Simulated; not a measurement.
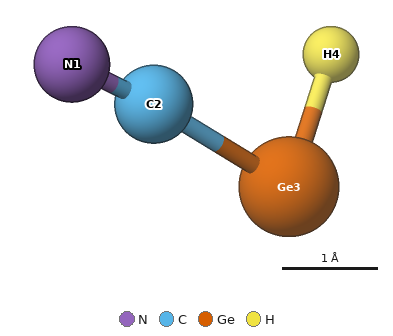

*The input geometry (ball-and-stick view, seen at an oblique angle; atoms are numbered from 1 in the order of the input). Sticks mark near contacts.*

Bond lengths as drawn: C–Ge 1.98 Å, C–N 1.16 Å and Ge–H 1.58 Å.

**CHGeN: single-point calculation**

The run: single-point calculation of CHGeN. Method and program: CCSD(T)/def2-TZVPP, RHF.

The geometry was optimised with wB97X-V/def2-SVP.

### Input
```yaml
crystal:
  periodic: [false, false, false]
  atoms:
    - {symbol: N, position_ang: [1.558496, -0.945977, 1.308774]}
    - {symbol: C, position_ang: [0.837206, -0.471270, 0.530483]}
    - {symbol: Ge, position_ang: [-0.409379, 0.177577, -0.857198]}
    - {symbol: H, position_ang: [-0.277423, 1.664270, -0.327459]}
basis:
  gaussian:
    orbitals: def2-TZVPP
correlation:
  method: ccsd_t
  frozen_orbitals: {C: 1, Ge: 9, H: 0, "N": 1}
scf:
  omitted_lower_state_checks: [cluster_reference, increment]
```

Run on 1 thread of Arm Neoverse N1, 60 GiB of memory available, shared host.

Launch command:
```bash
dft run in.yaml --threads 1 --pin off --max-ram 3480MiB --events-out events.jsonl --progress --plain --runs-dir runs
```

### Log
```
Functional definition: HF
  name "HF"
  exchange = exact_x
  correlation = 0
these checks for a lower state are left out or cut short: cluster_reference, increment
792 factors; integrals over basis functions are off by at most 6.6e-4 eV
mean field evaluation 1: about -58997.9731 eV, gradient 3.3e1 eV
mean field evaluation 2: about -58998.1571 eV, gradient 3.3e1 eV
mean field evaluation 4: about -59001.2628 eV, gradient 4.0e0 eV
mean field evaluation 8: about -59001.3366 eV, gradient 3.2e-1 eV
mean field evaluation 16: about -58993.4463 eV, gradient 1.1e1 eV
mean field -59001.33746693 eV, -2168.2591593668 hartree, gradient 8.7e-6 eV, S^2 0.000000; 1 other end points of the search recorded, 0 dependent functions left out; unrestricted orbitals would lower it
11 core orbitals not correlated: weight in the atoms' cores, before any rotation towards them, 1.000 or more for the frozen orbitals, at most 0.000 for the correlated occupied ones
reference -59001.33746693 eV, -2168.2591593668 hartree; 12, 12 occupied and 101, 101 virtual orbitals, 792 factors
second order -15.25847136 eV of doubles, -0.00000000 eV of singles
cycle   1  -14.77466716 eV  change    4.8e-1 eV  update   1.1e-1
cycle   2  -15.36971527 eV  change   -6.0e-1 eV  update   3.7e-2
cycle   3  -15.47168835 eV  change   -1.0e-1 eV  update   1.8e-2
cycle   4  -15.46668166 eV  change    5.0e-3 eV  update   4.9e-3
cycle   5  -15.47032977 eV  change   -3.6e-3 eV  update   2.2e-3
cycle   6  -15.47109084 eV  change   -7.6e-4 eV  update   6.2e-4
cycle   7  -15.47084939 eV  change    2.4e-4 eV  update   2.4e-4
cycle   8  -15.47085043 eV  change   -1.0e-6 eV  update   1.0e-4
cycle   9  -15.47086285 eV  change   -1.2e-5 eV  update   4.2e-5
cycle  10  -15.47084146 eV  change    2.1e-5 eV  update   1.4e-5
perturbative correction -0.76205088 eV, -0.0280048532 hartree
Total energy: -59017.57035927 eV, -2168.8557071572 hartree
Checks for a lower state left out: cluster_reference, increment
```

### Summary

| quantity | value |
| --- | --- |
| outcome | converged |
| total energy | −2168.855707 hartree |
| SCF energy | −2168.259159 hartree |
| MP2 energy | −2168.819898 hartree |
| CCSD energy | −2168.827702 hartree |
| correlation energy | −0.596548 hartree |
| (T) correction | −0.028005 hartree |
| basis functions | 124 |
| T1 diagnostic | 0.014 |
| SCF solution under orbital rotations | stable within restricted orbitals |
| wall time | 37 s |
| peak memory | 0.57 GiB |
